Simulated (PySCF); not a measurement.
C₆H₁₃Si (doublet)

The calculation's input:

```
{"job": {"kind": "epr", "basis": "pcH-1"}, "charge": 0, "multiplicity": 2}
C     -2.414330    -1.232852    -0.470913
C     -1.415593    -0.429375     0.238986
C     -1.117958     0.915593    -0.435893
C      0.034929     1.589366     0.308676
Si     1.218786     0.158354     0.752425
C      2.770072     0.110410    -0.342013
C     -0.058707    -1.188899     0.315449
H     -3.063855    -1.904191     0.056506
H     -2.391722    -1.290099    -1.542949
H     -1.742726    -0.242545     1.267554
H     -2.011248     1.542706    -0.445081
H     -0.829999     0.727611    -1.472213
H      0.480604     2.373257    -0.301205
H     -0.345910     2.070309     1.209718
H      1.581159     0.143941     2.178911
H      2.517617     0.156477    -1.397447
H      3.420601     0.950315    -0.120962
H      3.340127    -0.797824    -0.176216
H      0.151303    -1.636407    -0.657212
H     -0.128299    -2.005471     1.030844
```

Run with:

```sh
OMP_NUM_THREADS=1 python probes_run.py task.json out
```

Geometry: GFN2-xTB.

The calculation used UKS B3LYP, pcH-1 on C H Si, non-relativistic, mean-field spin-orbit, GIAO in PySCF.

Q: Predict the electron density, electron localisation function and spin density between the atoms.

A: C–Si (1.91 Å): the density is about 0.92 e/Å³ at the midpoint; the ELF peaks at about 0.95 between the atoms (a shared electron pair).
The unpaired spin (1 electron) lies mostly on C1 (about 0.7), in electrons by Hirshfeld's partition.

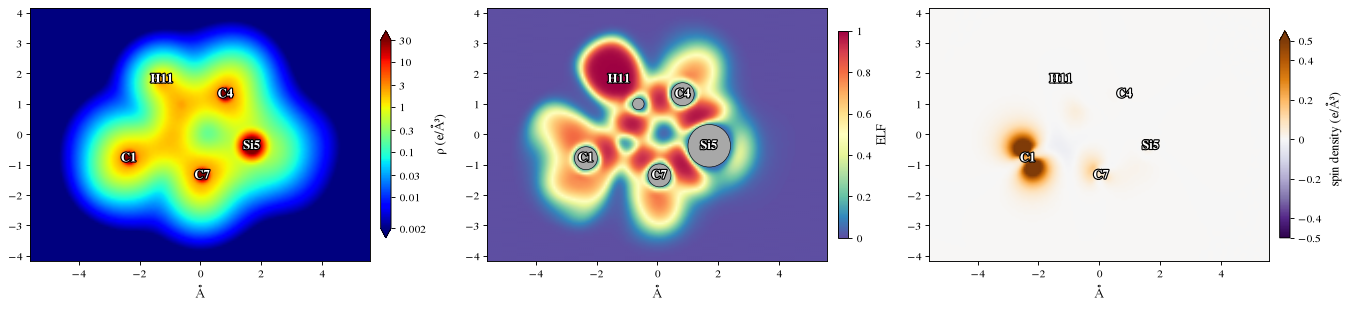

Computed electron density, electron localisation function and spin density on the plane of atoms C4, Si5 and C7, in this order. Grey discs cover the atomic cores in the ELF map. 

Cost: the PySCF run behind this (20 atoms in its input) needed 2.2 min of wall time on one thread of Arm Neoverse V1, with a peak memory of 1.1 GiB. The host was shared, so the time is rough.
